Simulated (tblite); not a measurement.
**Run report: C₃H₈B₂F₂, frequency calculation**

The run: frequency calculation of C₃H₈B₂F₂, SMILES CCBCB(F)F. Method and program: GFN2-xTB harmonic vibrations, gas phase (tblite 0.8.0).

It belongs to a series of runs on one base structure; here: Ge replaced by C.

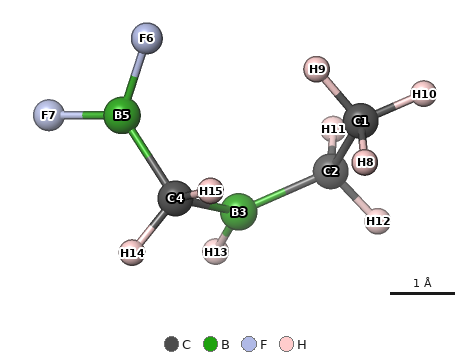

**Figure 1.** The input geometry (ball-and-stick view, seen at a tilt; atoms are numbered from 1 in the order of the input). Bond lengths as drawn: B–C 1.57 to 1.58 Å, B–F 1.32 Å, B–H 1.17 Å, C–C 1.53 Å and C–H 1.09 to 1.10 Å.

Input file:
```
{"job": {"kind": "ir", "xc": "GFN2-xTB", "basis": "xTB"}, "charge": 0, "multiplicity": 1}
C     -1.615487    -0.064332     0.858172
C     -1.104319    -0.875120    -0.333561
B      0.181582    -0.362541    -1.078819
C      0.992377     0.909023    -0.597242
B      2.069127     0.434633     0.439167
F      1.839241     0.348404     1.737621
F      3.284064     0.047318     0.097312
H     -1.922400     0.930314     0.541983
H     -0.840360     0.037665     1.613055
H     -2.474785    -0.550788     1.315674
H     -0.894043    -1.895935     0.005920
H     -1.919246    -0.994426    -1.055227
H      0.570940    -0.965909    -2.004702
H      1.495188     1.377868    -1.441099
H      0.333708     1.631816    -0.120166
```

The first line tells a small driver script what to run in tblite; the rest is the geometry in Å.

Run on 1 CPU thread, shared host.

Run as:
```bash
OMP_NUM_THREADS=1 python <driver script> task.json out
```

The program's output:
```
mode    cm-1     km/mol
  1      37.7      0.09
  2      57.9      0.37
  3      77.2      1.86
  4     160.0      1.76
  5     196.7      1.01
  6     253.0      0.60
  7     316.5      1.30
  8     426.5     31.17
  9     465.4     14.62
 10     513.5     28.49
 11     567.0      1.88
 12     722.1     22.84
 13     776.4     77.62
 14     798.5     30.92
 15     857.7      8.01
 16     947.3     13.48
 17     960.6     10.85
 18     996.8     36.33
 19    1047.7     39.54
 20    1099.9    237.32
 21    1112.2     45.80
 22    1176.8    279.55
 23    1226.6      2.01
 24    1251.7    425.82
 25    1269.7    404.19
 26    1311.7     10.35
 27    1415.9      0.49
 28    1450.3     12.28
 29    1452.6      7.93
 30    1512.2      3.72
 31    1514.0      2.57
 32    2632.9    131.77
 33    2923.2     28.84
 34    2953.3     26.75
 35    3011.9      9.03
 36    3019.5     21.14
 37    3024.2     45.76
 38    3032.9     40.00
 39    3052.0     24.17
```

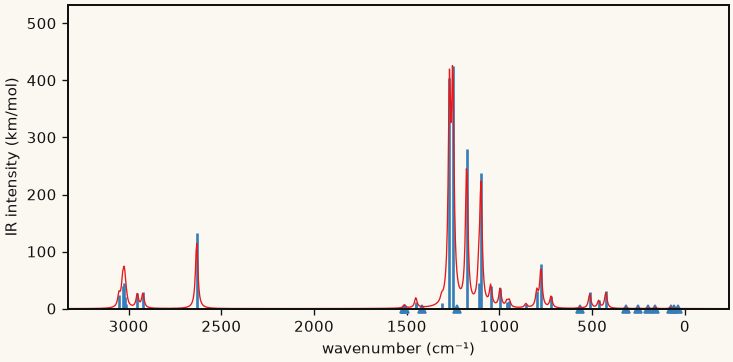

**Figure 2.** Harmonic infrared spectrum, unscaled: sticks (degenerate modes added up, dark ones marked on the axis) with a Lorentzian envelope of 16 cm⁻¹ full width, scaled to the tallest stick. 39 modes from 38 to 3052 cm⁻¹, none imaginary. The strongest line is at 1252 cm⁻¹ (426 km/mol).

Results in brief:

| quantity | value |
| --- | --- |
| outcome | converged |
| total energy | −612.8835 eV |
| zero-point energy | 70.9380 kcal/mol |
| wall time | 0.56 s |
| peak memory | 0.18 GiB |

Hardware used: one thread of Arm Neoverse N1. The machine was shared with other jobs.
